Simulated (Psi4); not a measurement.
Run report: HfCl4, single-point calculation

HfCl4, SMILES [Cl][Hf]([Cl])([Cl])[Cl], computed with HF/def2-QZVPPD, RHF, core potentials def2 (Psi4 1.11).

The geometry comes from this level: PBE0-D4/def2-TZVP.

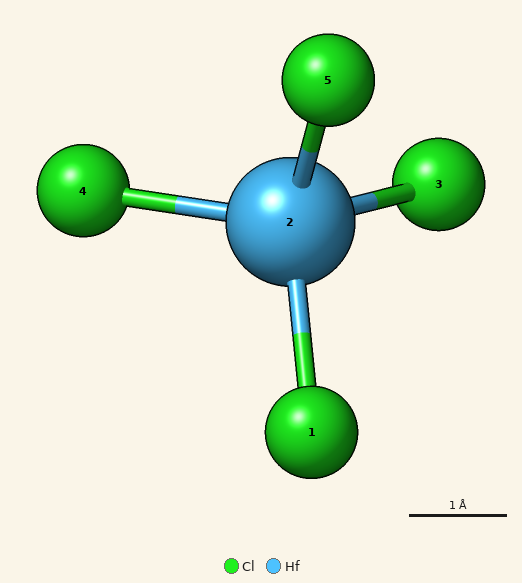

Fig. 1: The structure (ball-and-stick view, seen at a tilt; atoms are numbered from 1 in the order of the input). Sticks mark near contacts.

## Input (job.in)
```
memory 1.6 GB

molecule {
  0 1
  Cl    -0.049920    -0.218520     2.307050
  Hf     0.000120    -0.000030     0.000030
  Cl     1.506260    -1.521760    -0.888040
  Cl    -2.112190    -0.411630    -0.860750
  Cl     0.655730     2.151940    -0.558290
  symmetry c1
}

set basis def2-QZVPPD
set puream true
set scf_type df

energy_value, wavefunction = energy("scf", return_wfn=True)
print_variables()
```

Hardware: 1 thread of Intel Xeon (Granite Rapids), 12 GiB of memory available, shared host.

Launch command:
```bash
psi4 -n 1 job.in job.out
```

## What the program printed
```
Psi4 1.11 release

   => Loading Basis Set <=

    Name: DEF2-QZVPPD
    Role: ORBITAL
    Keyword: BASIS

    !!!  WARNING: ECP capability is in beta. Please check occupations closely.  !!!

         ---------------------------------------------------------
                                   SCF
                              RHF Reference
                        1 Threads,   1525 MiB Core
         ---------------------------------------------------------

  ==> Geometry <==

    Molecular point group: c1
    Full point group: C1

    Geometry (in Angstrom), charge = 0, multiplicity = 1:

       Center              X                  Y                   Z               Mass
    ------------   -----------------  -----------------  -----------------  -----------------
         CL          -0.049974396903    -0.218506400774     2.307036400774    34.968852682000
         HF           0.000065603097    -0.000016400774     0.000016400774   179.946557000000
         CL           1.506205603097    -1.521746400774    -0.888053599226    34.968852682000
         CL          -2.112244396903    -0.411616400774    -0.860763599226    34.968852682000
         CL           0.655675603097     2.151953599226    -0.558303599226    34.968852682000

  Running in c1 symmetry.

  Rotational constants: A =      0.03365  B =      0.03365  C =      0.03365 [cm^-1]
  Rotational constants: A =   1008.84222  B =   1008.77695  C =   1008.66601 [MHz]
  Nuclear repulsion =  428.719924123806209

  Charge       = 0
  Multiplicity = 1
  Electrons    = 80
  Nalpha       = 40
  Nbeta        = 40

  ==> Algorithm <==

  SCF Algorithm Type is DF.
  DIIS enabled.
  MOM disabled.
  Fractional occupation disabled.
  Guess Type is SAD.
  Energy threshold   = 1.00e-06
  Density threshold  = 1.00e-06
  Integral threshold = 1.00e-12

  ==> Primary Basis <==

  Basis Set: DEF2-QZVPPD
    Blend: DEF2-QZVPPD
    Number of shells: 122
    Number of basis functions: 400
    Number of Cartesian functions: 493
    Spherical Harmonics?: true
    Max angular momentum: 4

  Core potential: DEF2-QZVPPD
    Number of shells: 4
    Number of ECP primitives: 10
    Number of ECP core electrons: 60
    Max angular momentum: 3

   => Loading Basis Set <=

    Name: (DEF2-QZVPPD AUX)
    Role: JKFIT
    Keyword: DF_BASIS_SCF

  ==> Integral Setup <==

  DFHelper Memory: AOs need 0.859 GiB; user supplied 1.118 GiB.
  SCF_SUBTYPE=INCORE selected. In-core MEM_DF algorithm will be used.
  Using in-core AOs.

  ==> MemDFJK: Density-Fitted J/K Matrices <==

    J tasked:                   Yes
    K tasked:                   Yes
    wK tasked:                   No
    Memory [MiB]:              1144
    Algorithm:                 Core
    Schwarz Cutoff:           1E-12
    Mask sparsity (%):       8.4025
    Fitting Condition:        1E-10

   => Auxiliary Basis Set <=

  Basis Set: (DEF2-QZVPPD AUX)
    Blend: DEF2-UNIVERSAL-JKFIT
    Number of shells: 197
    Number of basis functions: 739
    Number of Cartesian functions: 961
    Spherical Harmonics?: true
    Max angular momentum: 6

  Minimum eigenvalue in the overlap matrix is 5.8457506109E-05.
  Reciprocal condition number of the overlap matrix is 6.5081026045E-06.
    Using symmetric orthogonalization.

  ==> Pre-Iterations <==

  SCF Guess: Superposition of Atomic Densities via on-the-fly atomic UHF (no occupation information).

   -------------------------
    Irrep   Nso     Nmo
   -------------------------
     A        400     400
   -------------------------
    Total     400     400
   -------------------------

  ==> Iterations <==

                           Total Energy        Delta E     RMS |[F,P]|

   @DF-RHF iter SAD: -1884.79971486007571   -1.88480e+03   0.00000e+00
   @DF-RHF iter   1: -1885.78390664415110   -9.84192e-01   1.37576e-03 DIIS/ADIIS
   @DF-RHF iter   2: -1885.88861328549774   -1.04707e-01   7.56589e-04 DIIS/ADIIS
   @DF-RHF iter   3: -1885.92894234236405   -4.03291e-02   1.85112e-04 DIIS/ADIIS
   @DF-RHF iter   4: -1885.93333051325180   -4.38817e-03   6.23836e-05 DIIS
   @DF-RHF iter   5: -1885.93446155064657   -1.13104e-03   1.50283e-05 DIIS
   @DF-RHF iter   6: -1885.93453388772286   -7.23371e-05   4.93496e-06 DIIS
   @DF-RHF iter   7: -1885.93454054906374   -6.66134e-06   1.59118e-06 DIIS
   @DF-RHF iter   8: -1885.93454114434940   -5.95286e-07   4.66916e-07 DIIS
  Energy and wave function converged.

  ==> Post-Iterations <==

    Orbital Energies [Eh]
    ---------------------

    Doubly Occupied:

       1A   -104.846604     2A   -104.846602     3A   -104.846599
       4A   -104.846596     5A    -10.573965     6A    -10.573961
       7A    -10.573960     8A    -10.573955     9A     -8.040394
      10A     -8.040391    11A     -8.040389    12A     -8.040385
      13A     -8.039766    14A     -8.039766    15A     -8.039762
      16A     -8.039762    17A     -8.039761    18A     -8.039761
      19A     -8.039757    20A     -8.039757    21A     -3.007770
      22A     -1.682268    23A     -1.682265    24A     -1.682263
      25A     -1.107302    26A     -1.089503    27A     -1.089498
      28A     -1.089493    29A     -0.563665    30A     -0.536764
      31A     -0.536757    32A     -0.536749    33A     -0.519771
      34A     -0.519770    35A     -0.503252    36A     -0.503246
      37A     -0.503240    38A     -0.476546    39A     -0.476544
      40A     -0.476541

    Virtual:

      41A      0.028616    42A      0.046317    43A      0.046318
      44A      0.046318    45A      0.055529    46A      0.055531
      47A      0.062021    48A      0.062029    49A      0.062033
      50A      0.074423    51A      0.074424    52A      0.074425
      53A      0.082861    54A      0.082861    55A      0.086121
      56A      0.102895    57A      0.102895    58A      0.102895
      59A      0.128455    60A      0.128458    61A      0.128463
      62A      0.168824    63A      0.183597    64A      0.183602
      65A      0.183604    66A      0.190478    67A      0.190490
      68A      0.190496    69A      0.220016    70A      0.220018
      71A      0.220021    72A      0.224467    73A      0.267638
      74A      0.267638    75A      0.283341    76A      0.283344
      77A      0.283346    78A      0.283687    79A      0.289683
      80A      0.289683    81A      0.311102    82A      0.311103
      83A      0.311105    84A      0.320737    85A      0.320737
      86A      0.320737    87A      0.342305    88A      0.342315
      89A      0.342333    90A      0.384297    91A      0.384297
      92A      0.419788    93A      0.419809    94A      0.419821
      95A      0.459667    96A      0.459680    97A      0.459687
      98A      0.474840    99A      0.512863   100A      0.512885
     101A      0.512899   102A      0.514625   103A      0.514628
     104A      0.514634   105A      0.517587   106A      0.534021
     107A      0.534038   108A      0.534047   109A      0.538974
     110A      0.538974   111A      0.538975   112A      0.590074
     113A      0.590074   114A      0.627108   115A      0.627114
     116A      0.627118   117A      0.634464   118A      0.634471
     119A      0.634484   120A      0.641200   121A      0.641200
     122A      0.648318   123A      0.667867   124A      0.667873
     125A      0.667877   126A      0.716695   127A      0.716700
     128A      0.716703   129A      0.723651   130A      0.778059
     131A      0.778060   132A      0.791327   133A      0.791355
     134A      0.791405   135A      0.823209   136A      0.823227
     137A      0.823238   138A      1.006911   139A      1.006925
     140A      1.006947   141A      1.030366   142A      1.030367
     143A      1.043798   144A      1.159064   145A      1.159081
     146A      1.159092   147A      1.188976   148A      1.188984
     149A      1.188996   150A      1.198678   151A      1.198679
     152A      1.208542   153A      1.208548   154A      1.208553
     155A      1.231154   156A      1.259509   157A      1.259512
     158A      1.259515   159A      1.278434   160A      1.278442
     161A      1.278455   162A      1.302185   163A      1.438688
     164A      1.438695   165A      1.438708   166A      1.505342
     167A      1.505354   168A      1.505360   169A      1.523548
     170A      1.523566   171A      1.523597   172A      1.537367
     173A      1.550553   174A      1.550557   175A      1.550568
     176A      1.553744   177A      1.553767   178A      1.553807
     179A      1.579850   180A      1.579851   181A      1.593556
     182A      1.593556   183A      1.595632   184A      1.597492
     185A      1.597504   186A      1.597510   187A      1.603894
     188A      1.603903   189A      1.603921   190A      1.620092
     191A      1.620111   192A      1.620121   193A      1.636284
     194A      1.636285   195A      1.637011   196A      1.637069
     197A      1.637103   198A      1.694430   199A      1.703941
     200A      1.703952   201A      1.703959   202A      1.811038
     203A      1.811116   204A      1.811251   205A      1.839949
     206A      1.839959   207A      1.839972   208A      1.864306
     209A      1.898895   210A      1.898900   211A      1.898903
     212A      2.121821   213A      2.121822   214A      2.142005
     215A      2.142049   216A      2.142074   217A      2.162113
     218A      2.162115   219A      2.273489   220A      2.273566
     221A      2.273700   222A      2.362146   223A      2.549681
     224A      2.549695   225A      2.549717   226A      2.555802
     227A      2.555825   228A      2.555838   229A      2.560314
     230A      2.560315   231A      2.674041   232A      2.674051
     233A      2.674070   234A      2.696787   235A      2.771305
     236A      2.804134   237A      2.804139   238A      2.804140
     239A      3.053714   240A      3.259293   241A      3.259319
     242A      3.259368   243A      3.372576   244A      3.372596
     245A      3.372634   246A      3.438464   247A      3.438465
     248A      3.627541   249A      3.627564   250A      3.627577
     251A      3.685815   252A      3.753260   253A      3.753261
     254A      3.754187   255A      3.754200   256A      3.754206
     257A      3.766488   258A      3.766489   259A      3.766491
     260A      3.835449   261A      3.835449   262A      3.845964
     263A      3.845986   264A      3.845999   265A      3.846419
     266A      3.846425   267A      3.846433   268A      3.912858
     269A      3.912861   270A      3.912867   271A      3.921706
     272A      3.933769   273A      3.933770   274A      3.933770
     275A      3.938473   276A      3.938474   277A      3.938476
     278A      3.939964   279A      3.939964   280A      3.948355
     281A      3.948376   282A      3.948388   283A      3.964970
     284A      3.964982   285A      3.964989   286A      4.007026
     287A      4.013620   288A      4.013634   289A      4.013660
     290A      4.025009   291A      4.025009   292A      4.044564
     293A      4.044579   294A      4.044589   295A      4.048499
     296A      4.179468   297A      4.179469   298A      4.193908
     299A      4.193921   300A      4.193946   301A      4.274324
     302A      4.274357   303A      4.274376   304A      4.296475
     305A      4.312518   306A      4.312540   307A      4.312553
     308A      4.328314   309A      4.328316   310A      4.328320
     311A      4.354328   312A      4.416876   313A      4.416882
     314A      4.416891   315A      4.430647   316A      4.430702
     317A      4.430794   318A      4.471427   319A      4.471438
     320A      4.471445   321A      4.472858   322A      4.472877
     323A      4.472909   324A      4.525034   325A      4.525042
     326A      4.525048   327A      4.541099   328A      4.541099
     329A      4.565771   330A      4.689801   331A      4.689802
     332A      4.802114   333A      4.802151   334A      4.802199
     335A      4.857936   336A      4.857938   337A      4.896999
     338A      4.897002   339A      4.897005   340A      5.093169
     341A      5.093220   342A      5.093311   343A      5.326170
     344A      5.476871   345A      5.476941   346A      5.477055
     347A      5.633324   348A      9.038027   349A      9.038053
     350A      9.038094   351A      9.244120   352A     11.392473
     353A     11.392485   354A     11.392491   355A     11.396836
     356A     11.396836   357A     11.408459   358A     11.408461
     359A     11.408463   360A     11.451361   361A     11.451368
     362A     11.451371   363A     11.462107   364A     11.462107
     365A     11.480206   366A     11.480212   367A     11.480220
     368A     11.543768   369A     11.543777   370A     11.543789
     371A     11.726666   372A     29.733575   373A     29.733596
     374A     29.733632   375A     29.921106   376A     43.287438
     377A     43.287439   378A     43.287440   379A     43.290469
     380A     43.290476   381A     43.290486   382A     43.294845
     383A     43.294845   384A     43.312320   385A     43.312322
     386A     43.312322   387A     43.344332   388A     47.707638
     389A     47.707855   390A     47.707941   391A     82.507742
     392A    100.199791   393A    100.199814   394A    100.199852
     395A    100.338945   396A    530.404985   397A    530.405025
     398A    530.405090   399A    530.645567   400A    743.620351

    Final Occupation by Irrep:
              A
    DOCC [    40 ]
    NA   [    40 ]
    NB   [    40 ]

  @DF-RHF Final Energy: -1885.93454114434940

   => Energetics <=

    Nuclear Repulsion Energy =            428.7199241238062086
    One-Electron Energy =               -3475.8192217761225038
    Two-Electron Energy =                1161.1647565079667856
    Total Energy =                      -1885.9345411443493958

Computation Completed

Properties will be evaluated at   0.000000,   0.000000,   0.000000 [a0]

Properties computed using the SCF density matrix

 Multipole Moments:

 ------------------------------------------------------------------------------------
     Multipole            Electronic (a.u.)      Nuclear  (a.u.)        Total (a.u.)
 ------------------------------------------------------------------------------------

 L = 1.  Multiply by 2.5417464519 to convert [e a0] to [Debye]
 Dipole X            :          0.0095143           -0.0093575            0.0001568
 Dipole Y            :         -0.0023968            0.0023394           -0.0000574
 Dipole Z            :          0.0023824           -0.0023394            0.0000431
 Magnitude           :                                                    0.0001725

 ------------------------------------------------------------------------------------

	total time  =         15 seconds =       0.25 minutes

  Variable Map:
  ----------------------------------------------------------------------------
  "CURRENT ENERGY"           =>   -1885.934541144349
  "CURRENT REFERENCE ENERGY" =>   -1885.934541144349
  "DD SOLVATION ENERGY"      =>       0.000000000000
  "HF KINETIC ENERGY"        =>    1854.841623447169
  "HF POTENTIAL ENERGY"      =>   -3740.776164591518
  "HF TOTAL ENERGY"          =>   -1885.934541144349
  "HF VIRIAL RATIO"          =>       2.016763111904
  "NUCLEAR REPULSION ENERGY" =>     428.719924123806
  "ONE-ELECTRON ENERGY"      =>   -3475.819221776123
  "PCM POLARIZATION ENERGY"  =>       0.000000000000
  "PE ENERGY"                =>       0.000000000000
  "SCF ITERATION ENERGY"     =>   -1885.934541144349
  "SCF ITERATIONS"           =>       8.000000000000
  "SCF TOTAL ENERGY"         =>   -1885.934541144349
  "TWO-ELECTRON ENERGY"      =>    1161.164756507967

  Array Variable Map:
  ----------------------------------------------------------------------------
  "CURRENT DIPOLE"           =>       0.000156827890 ... 0.000043077465 1 by 3
  "SCF DIPOLE"               =>       0.000156827890 ... 0.000043077465 1 by 3
  "SCF TOTAL ENERGIES"       =>   -1884.799714860076 ... -1885.934541144349 1 by 9

    Psi4 run time: 0:00:14.82
```

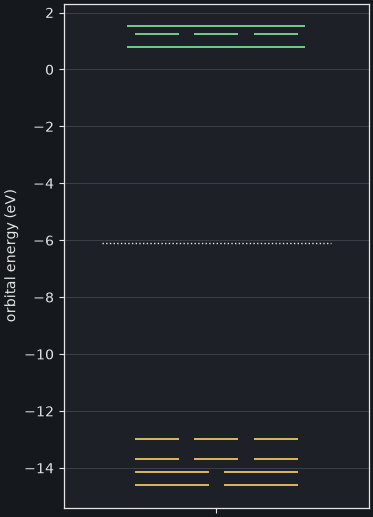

Fig. 2: Orbital energies near the frontier; the dotted line parts filled from empty levels, and levels within 0.02 eV of each other stand side by side. Highest filled −12.97 eV, lowest empty 0.78 eV, 13.75 eV apart.

## Summary

| quantity | value |
| --- | --- |
| outcome | converged |
| total energy | −1885.934541 hartree |
| basis functions | 400 |
| HOMO | −12.97 eV |
| LUMO | 0.78 eV |
| dipole moment | 0.00 D |
| wall time | 16 s |
| peak memory | 1.2 GiB |
